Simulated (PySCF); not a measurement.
```yaml
atoms:
  - { symbol: C, position_ang: [2.9553, 0.2907, -1.1491] }
  - { symbol: C, position_ang: [2.7060, -0.3247, -0.0002] }
  - { symbol: B, position_ang: [1.3520, -1.0230, 0.3678] }
  - { symbol: P, position_ang: [0.6234, 3.0232, -0.3992] }
  - { symbol: N, position_ang: [0.1779, -0.3798, 0.0430] }
  - { symbol: C, position_ang: [-1.2235, -0.7175, 0.2318] }
  - { symbol: C, position_ang: [-1.3977, -2.1341, 0.7761] }
  - { symbol: C, position_ang: [-1.8352, 0.2910, 1.2141] }
  - { symbol: C, position_ang: [-1.9310, -0.5990, -1.1250] }
  - { symbol: H, position_ang: [3.9140, 0.7232, -1.4016] }
  - { symbol: H, position_ang: [2.2053, 0.3541, -1.9250] }
  - { symbol: H, position_ang: [3.5175, -0.3857, 0.7189] }
  - { symbol: H, position_ang: [1.3631, -2.0642, 0.9044] }
  - { symbol: H, position_ang: [1.8019, 2.7931, -1.0883] }
  - { symbol: H, position_ang: [0.8662, 4.3901, -0.3145] }
  - { symbol: H, position_ang: [1.2257, 2.7706, 0.8253] }
  - { symbol: H, position_ang: [0.2502, 0.5383, -0.3844] }
  - { symbol: H, position_ang: [-0.9942, -2.8626, 0.0776] }
  - { symbol: H, position_ang: [-2.4552, -2.3399, 0.9241] }
  - { symbol: H, position_ang: [-0.8874, -2.2391, 1.7290] }
  - { symbol: H, position_ang: [-1.3027, 0.2585, 2.1618] }
  - { symbol: H, position_ang: [-2.8839, 0.0661, 1.3933] }
  - { symbol: H, position_ang: [-1.7568, 1.3011, 0.8145] }
  - { symbol: H, position_ang: [-1.8456, 0.4168, -1.5082] }
  - { symbol: H, position_ang: [-2.9858, -0.8447, -1.0291] }
  - { symbol: H, position_ang: [-1.4808, -1.2798, -1.8440] }
```

Geometry: GFN2-xTB; at this geometry the atoms fall into two loosely joined parts.

The calculation used PySCF, PBE0/pcSseg-1, SCF density, gas phase, non-relativistic.

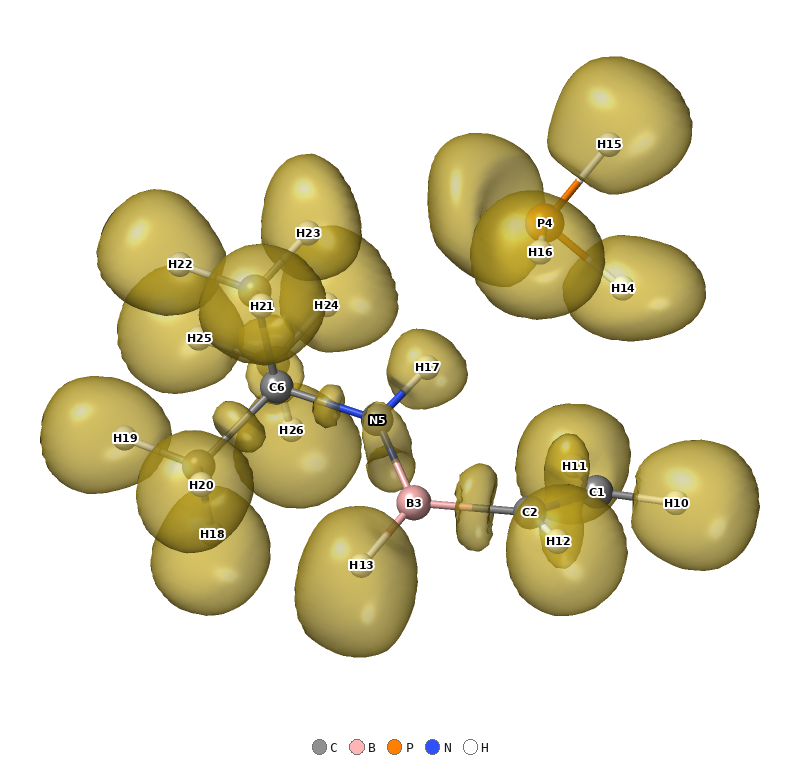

C6H17BNP. Isosurface of the electron localisation function at 0.85 (yellow), seen at a tilt. Only the valence region is drawn (cores and ρ < 0.01 e/Å³ removed).

Describe the localisation domains.

The ELF exceeds this value in one region between bonded B–C atoms (shared pairs), one region between bonded B–N atoms (shared pairs), four regions between bonded C–C atoms (shared pairs), one region between bonded C–N atoms (shared pairs), 17 regions around hydrogen nuclei and one lobe on P, pointing away from the bonds (lone pairs).

Values along some short contacts:
C–C (1.33 Å): the ELF peaks at about 0.90 between the atoms; a short, multiple covalent bond. B–N (1.38 Å): the ELF peaks at about 0.90 between the atoms (a polar covalent bond).

The PBE0/pcSseg-1 NMR shielding run behind this (26 atoms in its input) needed 4.3 min of wall time on one thread of Intel Xeon at 2.5 GHz, with a peak memory of 1.1 GiB. The host was shared with other jobs.
